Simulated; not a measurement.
# Simulated STM of 1T-TiS2, 3 layers, AA, part 2 of 3

Aim: Tersoff-Hamann images and vacuum spectra of 1T-TiS2, 3 layers, AA.

Plane-wave DFT, r2SCAN-D4, built-in PAW (the session's first sound run).

So far. Step 2 (Relaxation): The lattice constant a goes from 3.410 to 3.414 Å.

### Step 3. Images and spectra

This step: plane-wave DFT, r2SCAN-D4, built-in PAW; Tersoff-Hamann images.

In the Tersoff-Hamann model the current follows the density of the states between the Fermi level and the bias, at the tip's place. That density is a faint tail, so the mesh is dense, empty bands are added and converged tightly, and narrow windows give the spectrum.

The cell differs from the one that the last finished run ended in (c 61.642 → 31.410 Å).

Contents of input.yaml:

```yaml
crystal:
  lattice:
    - [3.4140318582, 0.0, 0.0]
    - [-1.7070159291, 2.9566383185, 0.0]
    - [0.0, 0.0, 31.409504923]
  atoms:
    - { symbol: S, position: [0.6666666667, 0.3333333333, 0.2706187194] }
    - { symbol: Ti, position: [0.0, 0.0, 0.3153437295] }
    - { symbol: S, position: [0.3333333333, 0.6666666667, 0.3599724261] }
    - { symbol: S, position: [0.6666666667, 0.3333333333, 0.4553500873] }
    - { symbol: Ti, position: [0.0, 0.0, 0.5] }
    - { symbol: S, position: [0.3333333333, 0.6666666667, 0.5446499127] }
    - { symbol: S, position: [0.6666666667, 0.3333333333, 0.6400275739] }
    - { symbol: Ti, position: [0.0, 0.0, 0.6846562705] }
    - { symbol: S, position: [0.3333333333, 0.6666666667, 0.7293812806] }
kpoints:
  mp_grid: { grid: [24, 24, 1] }
hamiltonian:
  xc: r2scan
  dispersion: d4
scf:
  occupations: { method: fermi_dirac, width: 0.05 }
  convergence: { dr2_threshold: 1.0e-09 }
  n_extra_bands: 16
efield:
  axis: 3
  dipole_correction: true
  ramp_position: 0.97
  ramp_width: 0.06
output:
  band_densities:
    - { e_range: [-1.2, 0] }
    - { e_range: [-2.0, 0] }
    - { e_range: [-2.8, 0] }
    - { e_range: [0, 1.2] }
    - { e_range: [0, 2.0] }
    - { e_range: [0, 2.8] }
    - { e_range: [-3.0, -2.8] }
    - { e_range: [-2.8, -2.6] }
    - { e_range: [-2.6, -2.4] }
    - { e_range: [-2.4, -2.2] }
    - { e_range: [-2.2, -2.0] }
    - { e_range: [-2.0, -1.8] }
    - { e_range: [-1.8, -1.6] }
    - { e_range: [-1.6, -1.4] }
    - { e_range: [-1.4, -1.2] }
    - { e_range: [-1.2, -1.0] }
    - { e_range: [-1.0, -0.8] }
    - { e_range: [-0.8, -0.6] }
    - { e_range: [-0.6, -0.4] }
    - { e_range: [-0.4, -0.2] }
    - { e_range: [-0.2, 0.0] }
    - { e_range: [0.0, 0.2] }
    - { e_range: [0.2, 0.4] }
    - { e_range: [0.4, 0.6] }
    - { e_range: [0.6, 0.8] }
    - { e_range: [0.8, 1.0] }
    - { e_range: [1.0, 1.2] }
    - { e_range: [1.2, 1.4] }
    - { e_range: [1.4, 1.6] }
    - { e_range: [1.6, 1.8] }
    - { e_range: [1.8, 2.0] }
    - { e_range: [2.0, 2.2] }
    - { e_range: [2.2, 2.4] }
    - { e_range: [2.4, 2.6] }
    - { e_range: [2.6, 2.8] }
    - { e_range: [2.8, 3.0] }
  band_residual_tolerance: 0.0001
  dos: { projected: true, e_range: [-5, 4] }
  write_potential: true
  write_density: true
  volumetric_format: npy
```

Launch:

```
$ dft run input.yaml --threads 4 --pin off --max-ram 6144MiB --backend cpu --events-out ev --progress --plain --runs-dir out
```

Numbers of over 12 decimals in the logs are rounded to 6 here.

Log:

```text
[...]
Crystal: 9 atoms, lattice volume = 317.049 Å³
Basis set: ecut = 500 eV, 8083 PW (Γ), exchange–correlation on 100×100×960 points (64 copies of the dense FFT grid, shifted against one another)
Bands: 52, of which v1, the nominal top of the filled ones, is band 36 counted from 1 (35 counted from 0)
Symmetry: 6 space group operations
k-points: 61 of 576 (time reversal used)
[...]
SCF iter   1: F=—  HF=-12962.367359 eV  |F-HF|=—  |Δ(HF+E_count)|=         —  Δρ=1.56e-2  dr2=1.40e0  dr2_τ=1.32e-1  ethr=1.77e-3  p=-0.000 e·Å  D=-6.60e-14 V/Å  ΔV_dip=0.00 eV  dr2_dipole=1.89e-8  V_vac-E_F(+/−)=5.75/5.75 eV  ⟨swp⟩=8.0  Hψ=14854  notcnv=0  defer=39
efield: sawtooth ramp at fractional position 0.9700 (set: `efield.ramp_position`, or a place that a band, a saddle search or an elastic batch's reference lends), width 0.0600; the density the first Hamiltonian is built on has a dipole p = -0.000 e·Å; the dipole correction subtracts the counter field D = -6.60e-14 V/Å, which shifts the + side's vacuum level by +0.00 eV against the − side's; the planar-averaged density in the ramp window peaks in size at 3.7e-5 e/Å³
[...]
SCF iter   2: F=—  HF=-12962.468894 eV  |F-HF|=—  |Δ(HF+E_count)|=   1.02e-1  Δρ=1.45e-2  dr2=1.11e0  dr2_τ=8.99e-2  ethr=1.77e-3  p=-0.000 e·Å  D=-1.85e-5 V/Å  ΔV_dip=0.00 eV  dr2_dipole=2.68e-7  V_vac-E_F(+/−)=6.19/6.19 eV  ⟨swp⟩=4.0  Hψ=7014  notcnv=0  defer=385
[...]
SCF iter  17: F=-12962.336632 eV  HF=-12962.336632 eV  |F-HF|=6.24e-10  |Δ(HF+E_count)|=  4.84e-10  Δρ=1.31e-7  dr2=3.70e-10  dr2_τ=3.49e-12  ethr=1.00e-12  p=0.000 e·Å  D=1.28e-6 V/Å  ΔV_dip=-0.00 eV  dr2_dipole=2.26e-10  V_vac-E_F(+/−)=6.02/6.02 eV  ⟨swp⟩=5.8  Hψ=8055  notcnv=0
SCF 1 converged in 17 iterations: F = -12962.336632 eV  dr2 = 3.70e-10
[...]
NSCF: frozen V_eff on 6 k-points
efield: sawtooth ramp at fractional position 0.9700 (kept from the solve that this one continues, or follows in the run), width 0.0600; the density the first Hamiltonian is built on has a dipole p = 0.000 e·Å; the dipole correction subtracts the counter field D = 1.28e-6 V/Å, which shifts the + side's vacuum level by -0.00 eV against the − side's; the planar-averaged density in the ramp window peaks in size at 5.5e-7 e/Å³
[...]
SCF converged after 17 iterations
an eigenvalue changed by more than its tolerance at an iteration that met the thresholds in force, so the SCF went on 2 times, its first undamped step at iteration 15: the last check found none over its tolerance
Free energy (F): -12962.336632 eV
[...]
Internal energy: -12962.335154 eV  (E = F + TS)
E sigma→0 (E₀):  -12962.335893 eV
Entropy (-TS):   -0.001478 eV (-0.164 meV/atom)
Fermi energy:    1.432087 eV
Dipole field:    D = -0.000015 V/Å  (p = -0.000026 e·Å, saw-weighted, corrected)
Work function:   Φ+ = 6.0160 eV   Φ− = 6.0156 eV
Levels:          The Fermi level and band energies are counted from a zero that moves with the ramp; work functions are not
[...]
--- Band table (eV; the first three rows and the last of 61) ---
  k-point 0: bands = [... 32 lower, 1.3298, 1.3298, 1.3627, 1.3627, 1.9787, 1.9787, 1.9901, 1.9901, ... 12 higher]
  k-point 1: bands = [... 32 lower, 1.1410, 1.1491, 1.2050, 1.2389, 2.0592, 2.0761, 2.0808, 2.0948, ... 12 higher]
  k-point 2: bands = [... 32 lower, 0.8884, 0.8959, 0.9608, 0.9974, 2.1523, 2.1648, 2.1681, 2.3295, ... 12 higher]
  k-point 60: bands = [... 32 lower, -1.1404, -1.1404, -1.0292, -1.0291, 2.6966, 2.7135, 2.7163, 3.1192, ... 12 higher]
--- Band densities, each state counted as filled ---
  window                                       electrons  max residual (eV)  cut levels
  e_range: [-1.2, 0]                            2.336806             1.7e-6           0
  e_range: [-2, 0]                              8.340278             1.8e-6           0
  e_range: [-2.8, 0]                           13.378472             1.8e-6           0
  e_range: [0, 1.2]                             6.138889             7.3e-6           0
  e_range: [0, 2]                              16.239583             2.1e-5           0
  e_range: [0, 2.8]                            18.000000             2.1e-5           0
  e_range: [-3, -2.8]                           3.968750             7.4e-7           0
  e_range: [-2.8, -2.6]                         1.215278             8.1e-7           0
  e_range: [-2.6, -2.4]                         1.246528             9.5e-7           0
  e_range: [-2.4, -2.2]                         1.354167             1.6e-6           0
  e_range: [-2.2, -2]                           1.222222             1.3e-6           0
  e_range: [-2, -1.8]                           1.666667             1.3e-6           0
  e_range: [-1.8, -1.6]                         1.729167             1.0e-6           0
  e_range: [-1.6, -1.4]                         1.458333             1.8e-6           0
  e_range: [-1.4, -1.2]                         1.149306             1.6e-6           0
  e_range: [-1.2, -1]                           0.791667             1.4e-6           0
  e_range: [-1, -0.8]                           0.562500             1.6e-6           0
  e_range: [-0.8, -0.6]                         0.440972             1.7e-6           0
  e_range: [-0.6, -0.4]                         0.395833             1.4e-6           0
  e_range: [-0.4, -0.2]                         0.104167             5.8e-7           0
  e_range: [-0.2, 0]                            0.041667             5.6e-7           0
  e_range: [0, 0.2]                             0.052083             2.6e-6           0
  e_range: [0.2, 0.4]                           0.520833             4.7e-6           0
  e_range: [0.4, 0.6]                           1.000000             7.3e-6           0
  e_range: [0.6, 0.8]                           1.729167             4.5e-6           0
  e_range: [0.8, 1]                             1.666667             4.5e-6           0
  e_range: [1, 1.2]                             1.170139             5.0e-6           0
  e_range: [1.2, 1.4]                           0.895833             4.0e-6           0
  e_range: [1.4, 1.6]                           1.690972             1.2e-5           0
  e_range: [1.6, 1.8]                           4.166667             2.1e-5           0
  e_range: [1.8, 2]                             3.347222             1.1e-5           0
  e_range: [2, 2.2]                             1.760417             9.6e-6           0
  e_range: [2.2, 2.4]                           0.000000                  -           0
  e_range: [2.4, 2.6]                           0.000000                  -           0
  e_range: [2.6, 2.8]                           0.000000                  -           0
  e_range: [2.8, 3]                             0.854167             4.5e-5           0
```

Run time: 3.4 min. Hardware: 4 threads of Arm Neoverse N1, shared host; peak memory 2.1 GiB.

Numbers from this step:

```
energy at zero smearing  : -12962.3359 eV
dipole along the normal  : -2.59e-5 e·Å
decay constant at -1.2 V : 1.384 Å⁻¹
decay constant at -2 V   : 1.440 Å⁻¹
decay constant at -2.8 V : 1.475 Å⁻¹
decay constant at +1.2 V : 1.355 Å⁻¹
decay constant at +2 V   : 1.195 Å⁻¹
decay constant at +2.8 V : 1.190 Å⁻¹
```

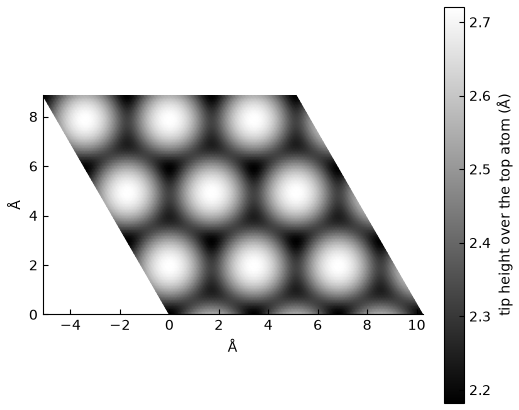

Tip height over the top atom over a1 and a2. Constant current at the density 1.456e-04 e/Å^3, sample bias -1.2 V. The cell is repeated, with its origin at the lower left corner.

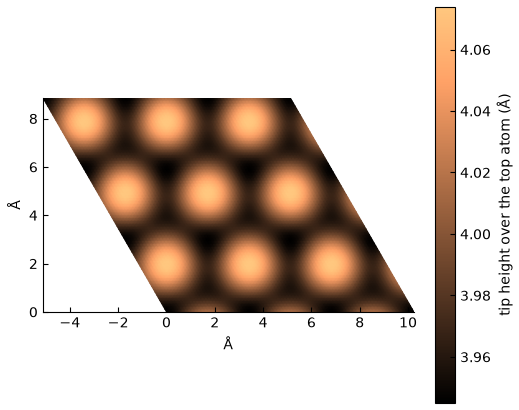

Tip height over the top atom over a1 and a2. Constant current at the density 2.343e-06 e/Å^3, sample bias -1.2 V. The cell is repeated, with its origin at the lower left corner.

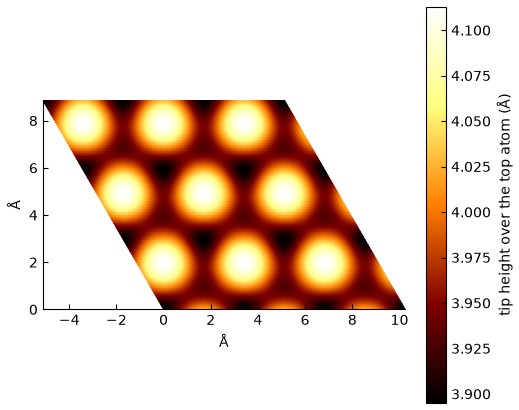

Tip height over the top atom over a1 and a2. Constant current at the density 4.598e-06 e/Å^3, sample bias -2.8 V. The cell is repeated, with its origin at the lower left corner.

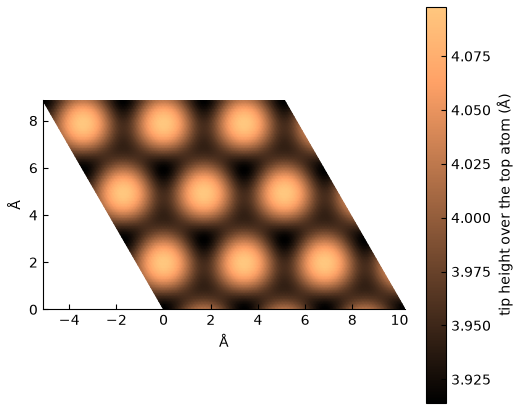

Tip height over the top atom over a1 and a2. Constant current at the density 4.125e-06 e/Å^3, sample bias -2 V. The cell is repeated, with its origin at the lower left corner.

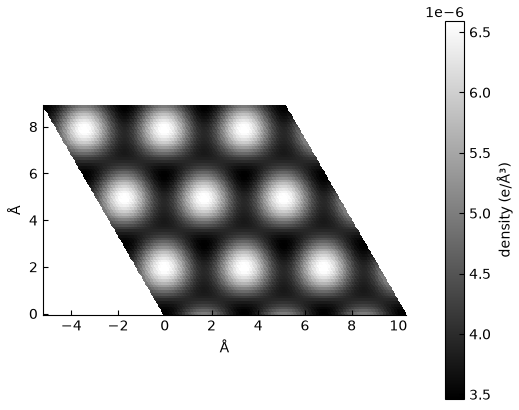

Density over a1 and a2. Constant height 4 Å over the top atom, sample bias -2.8 V. The cell is repeated, with its origin at the lower left corner.

Table of local density of states 4 A over the top atom by energy, zero at the Fermi level of the run, which the smearing sets inside the gap; values in e/(Å³ eV):

```
energy (eV)  mean over the cell  over S (atom 9)  over Ti (atom 8)
      -2.90              1.3e-6           2.4e-6            1.1e-6
      -2.30              6.1e-7           1.5e-6            1.5e-7
      -1.70              1.3e-6           2.4e-6            6.1e-7
      -0.90              3.7e-6           4.6e-6            3.2e-6
      -0.30              3.0e-9           3.9e-9            2.0e-9
      -0.10             1.6e-10          6.6e-12           2.3e-19
       0.30              6.1e-7           1.1e-6            1.6e-7
       0.90              2.9e-6           4.2e-6            2.0e-6
       1.70              1.3e-5           1.5e-5            1.1e-5
       2.30                   0                0                 0
       2.90              1.2e-5           1.1e-5            1.1e-5
```

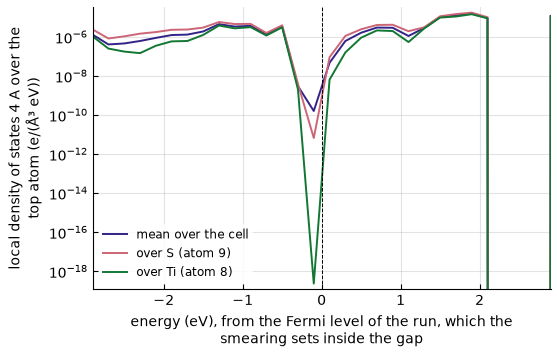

Local density of states 4 A over the top atom, plotted against energy.

States from -2 to 0 eV. Table of planar mean of the window's density by height over the top atom:

```
height over the top atom (Å)  planar mean of the window's density (e/Å³)
                        1.50                                     0.00633
                        1.75                                     0.00303
                        2.00                                     0.00144
                        2.25                                      6.8e-4
                        2.50                                      3.3e-4
                        2.75                                      1.6e-4
                        3.00                                      7.5e-5
                        3.25                                      3.6e-5
                        3.50                                      1.7e-5
                        3.75                                      8.5e-6
                        4.00                                      4.1e-6
                        4.25                                      2.0e-6
                        4.50                                      9.8e-7
                        4.75                                      4.8e-7
                        5.00                                      2.4e-7
                        5.25                                      1.2e-7
                        5.50                                      5.7e-8
                        5.75                                      2.8e-8
                        6.00                                      1.4e-8
                        6.25                                      6.8e-9
                        6.50                                      3.4e-9
                        6.75                                      1.7e-9
```

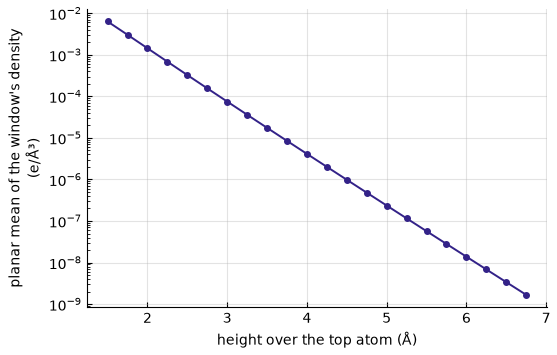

Planar mean of the window's density against height over the top atom.

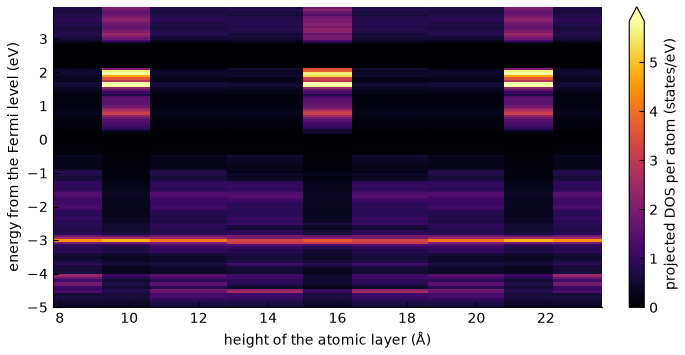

Projected DOS per atom over height of the atomic layer and energy from the Fermi level. Layers: S Ti S S Ti S S Ti S from below.

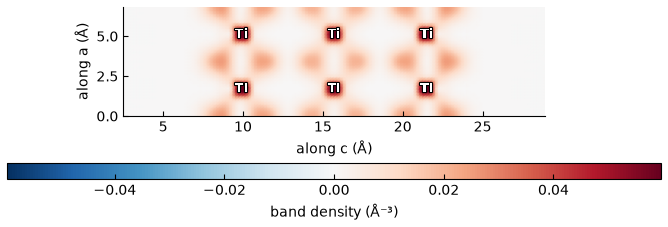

Band density in the ca plane at fractional y = 0.000, with atoms of Ti within 0.2 Å of it. The map starts off the cell's origin, so that atoms lie inside it. The far vacuum is left out of the map.

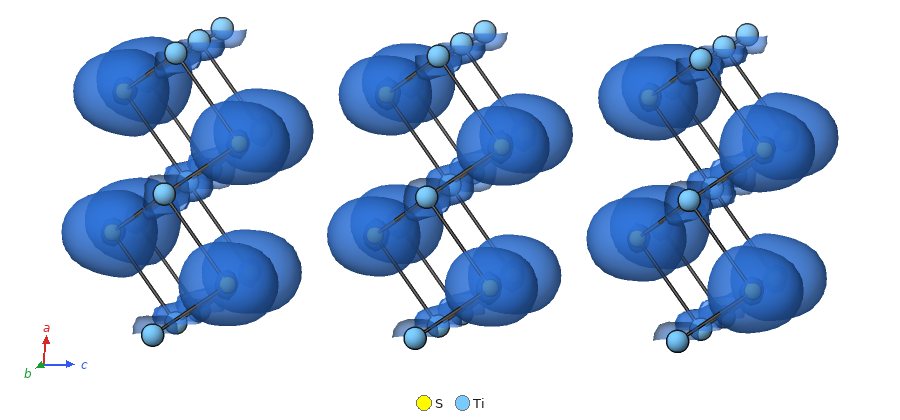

Surface of band density = 0.031 Å⁻³, which holds about 50 % of the integral of its size. 2×2×1 cells are drawn.

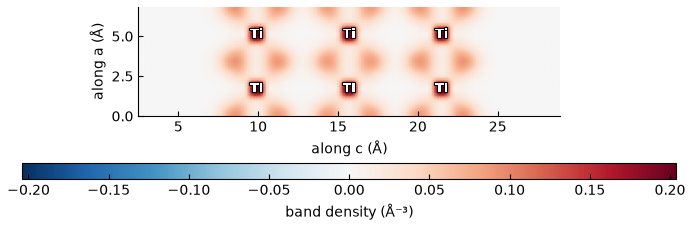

Band density in the ca plane at fractional y = 0.000, with atoms of Ti within 0.2 Å of it. The map starts off the cell's origin, so that atoms lie inside it. The far vacuum is left out of the map.

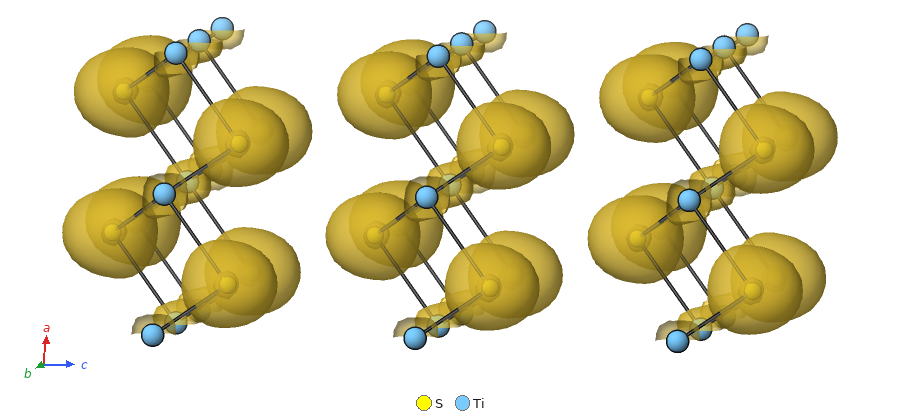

Surface of band density = 0.1 Å⁻³, which holds about 50 % of the integral of its size. 2×2×1 cells are drawn.

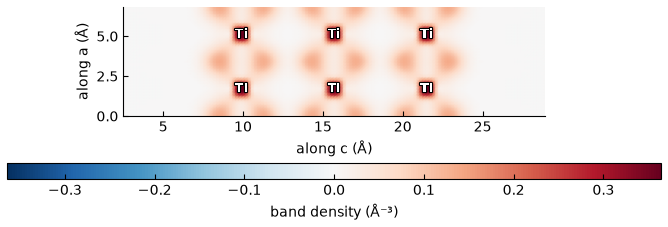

Band density in the ca plane at fractional y = 0.000, with atoms of Ti within 0.2 Å of it. The map starts off the cell's origin, so that atoms lie inside it. The far vacuum is left out of the map.

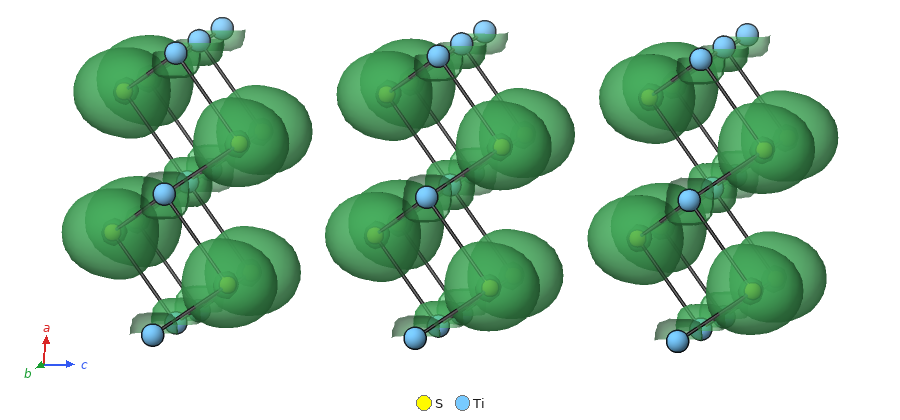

Surface of band density = 0.15 Å⁻³, which holds about 50 % of the integral of its size. 2×2×1 cells are drawn.

Over the biases and setpoints the corrugation runs from 0.12 to 0.98 Å.

(Part 2 of 3 ends here.)

[Logs are printed without paths, hosts, clocks, repeated set-up lines and the standing remarks that a program may print on its own settings, such as how far it seeks lower states.]

[Hosts, paths, dates, database ids (printed as entryN), source tags and the programs' standing remarks are cut or masked in the printed files.]
